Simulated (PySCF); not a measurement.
## A study: CH3NS2, SMILES `N.S=C=S`

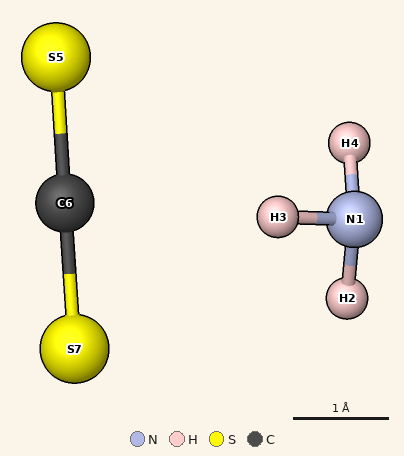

The molecule, with its atoms numbered as below. The pair's geometry is semi-empirical, so its contact may be too short or too long.

Coordinates in Å:

```
N1       2.6846    0.7040    0.0058
H2       2.6224   -0.2487   -0.3320
H3       2.2503    0.7358    0.9200
H4       2.1388    1.2882   -0.6156
S5      -1.1322    1.3067   -0.0002
C6      -0.6830   -0.1776   -0.0006
S7      -0.2244   -1.6591   -0.0003
```

## 1. Bonding charge

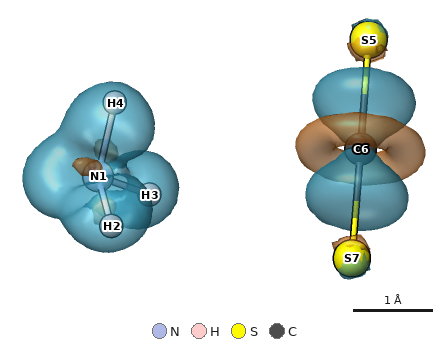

Deformation density (molecule less spherical, spin-averaged free atoms at the same positions), surfaces at ±0.09 e/Å³; light blue: gain, orange: loss.

Computed with PySCF, CAM-B3LYP/def2-TZVP, geometry: GFN2-xTB.

How much density has each bond gained at its critical point, relative to the free atoms?

Answer. N1–H2: +0.84 e/Å³ at the bond critical point (bond length 1.01 Å, Mayer order 0.9). N1–H4: +0.84 e/Å³ at the bond critical point (bond length 1.01 Å, Mayer order 0.9). N1–H3: +0.84 e/Å³ at the bond critical point (bond length 1.01 Å, Mayer order 1.0). S5–C6: +0.18 e/Å³ at the bond critical point (bond length 1.55 Å, Mayer order 2.1). C6–S7: +0.18 e/Å³ at the bond critical point (bond length 1.55 Å, Mayer order 2.1). In all, 1.5 electrons gather in the regions of gain relative to the promolecule.

Where do the Hirshfeld charges lie?

Answer. The highest Hirshfeld charge is on H3 (+0.10 e), the lowest on N1 (−0.33 e).

## 2. Bond critical points

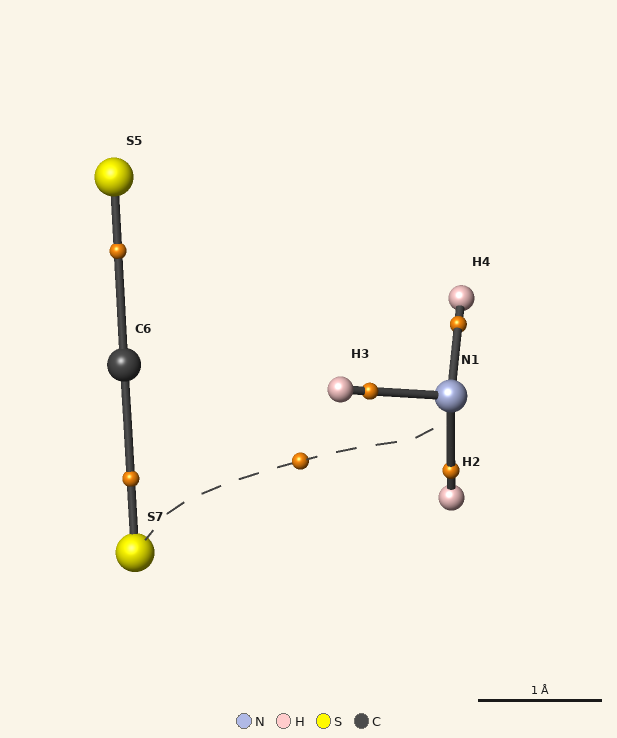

Molecular graph of the electron density (QTAIM): bond paths, bond critical points (orange), ring points (yellow, if any); weak paths are dashed.

How many critical points of each kind are there, and does the count close?

Answer. 7 nuclei, 6 bond, 0 ring and 0 cage critical points: 7 − 6 + 0 − 0 = 1, as the Poincaré–Hopf relation requires.

Give the properties at the bond critical points.

Answer.
```
 bond  length (Å)  ρ (a.u.)  ∇²ρ (a.u.)     ε  H (a.u.)
N1–H2       1.013     0.337       −1.61  0.04    −0.462
N1–H4       1.013     0.337       −1.61  0.04    −0.461
N1–H3       1.013     0.337       −1.61  0.04    −0.461
S5–C6       1.551     0.257       +0.32  0.00    −0.314
C6–S7       1.551     0.257       +0.32  0.00    −0.314
N1–S7       3.748     0.005       +0.02  2.91    +0.001
```

What kind of interaction is N1–H2?

Answer. Shared-shell (covalent): ρ = 0.337, ∇²ρ = −1.61, H = −0.462 a.u.

Are there bond paths between atoms that aren't covalently bonded?

Answer. Yes: N1–S7 (3.75 Å, ρ = 0.005).

## 3. Electrostatic potential

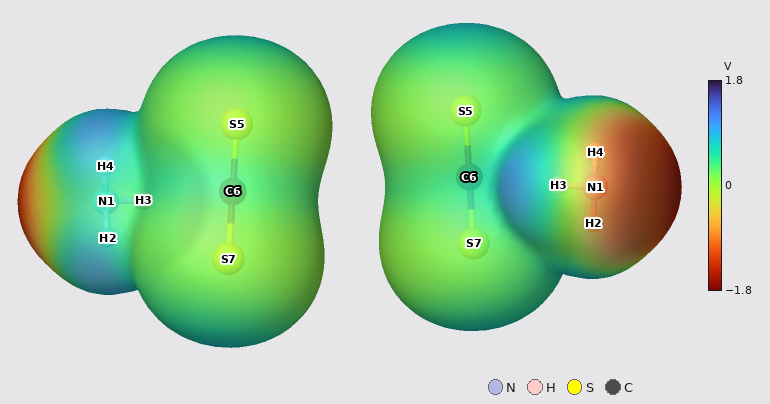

Electrostatic potential on the surface of electron density 0.001 a.u. (back view left, front view right).

Where are the extremes of the potential on the surface?

Answer. Highest: 1.07 V, 1.3 Å from H3. Further maxima include 0.75 V, 2.0 Å from S7. Lowest: −1.74 V, 2.1 Å from N1. Further minima include 0.06 V, 2.2 Å from S7, and at like points elsewhere. The surface is sampled at points, so like sites can differ by a few per cent and only the strongest of them is named.

What volume does the surface enclose, and what is the dipole moment?

Answer. About 117 Å³; the dipole moment is 1.7 D.

## 4. Binding density

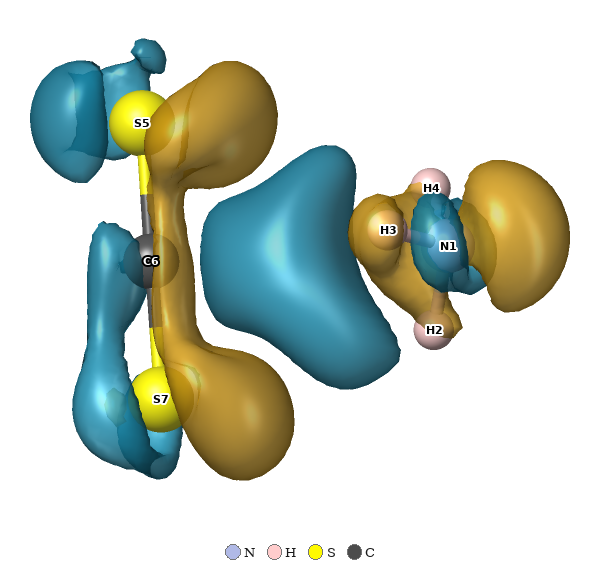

Density of the complex less the densities of the two fragments at the same geometry, ±0.0006 e/Å³ (yellow: gain, teal: loss). Fragment A: NH3 (atoms 1–4); fragment B: CS2.

Level of theory: CAM-B3LYP/def2-TZVP (PySCF), at a geometry from GFN2-xTB.

How is the density rearranged on binding?

Answer. Hirshfeld charges show almost no net transfer (under 0.005 e). 0.02 e is displaced in all, which induces a dipole of 0.13 D.

What is the interaction energy, and which contacts carry it?

Answer. The counterpoise-corrected interaction energy of the frozen fragments is +0.6 kcal/mol without dispersion correction and −0.7 kcal/mol with D3(BJ). The pair geometry is semi-empirical, not a minimum at this level. Contacts: N1···S7, 3.75 Å, ρ = 0.005 a.u., a bond path close to vanishing (ellipticity 2.9). The pose is a local one from a semi-empirical search, not shown to be the most stable.

Run times: of two timed runs behind this (inputs of 7 atoms), the shorter took 15 s of wall time and the longer 33 s, on one thread of Arm Neoverse V2. The hosts were shared with other jobs.
